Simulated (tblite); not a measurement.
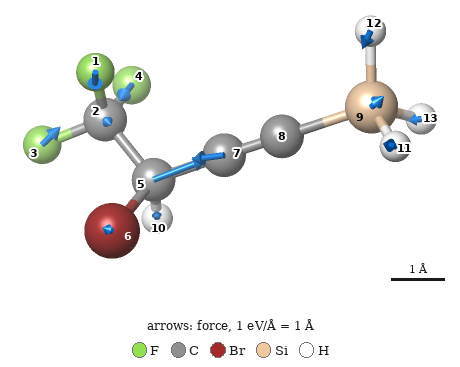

Starting geometry of C$_{4}$H$_{4}$BrF$_{3}$Si with the computed forces as blue arrows. Style: ball-and-stick. Shown at a tilt.

Level of theory: GFN2-xTB geometry optimisation, gas phase in tblite 0.8.0. 

### Is this structure relaxed? If not, where do the atoms go?

It isn't relaxed: the largest force vector, on C5, is 1.09 eV/Å. The final displacements have little in common with the starting forces (cosine between the two patterns 0.30). The largest move after the best rigid fit is that of H12, 0.15 Å. By element the largest moves are H 0.15 Å, F 0.14 Å, C 0.09 Å, Si 0.05 Å, Br 0.04 Å. Near-neighbour distances that change, for instance: C5–C7 1.478 → 1.441 Å, C5–Br6 1.959 → 1.976 Å, Si9–H11 1.478 → 1.462 Å, F1–C2 1.346 → 1.333 Å. Among the angles between lasting bonds that change: C8–Si9–H11 110.0° → 106.4°, H11–Si9–H12 109.0° → 112.4°, C8–Si9–H12 109.9° → 106.9°. After 52 geometry steps the energy has fallen by 8.73 kJ/mol. The run took 0.67 s on 1 thread of Arm Neoverse N1, on a shared host.
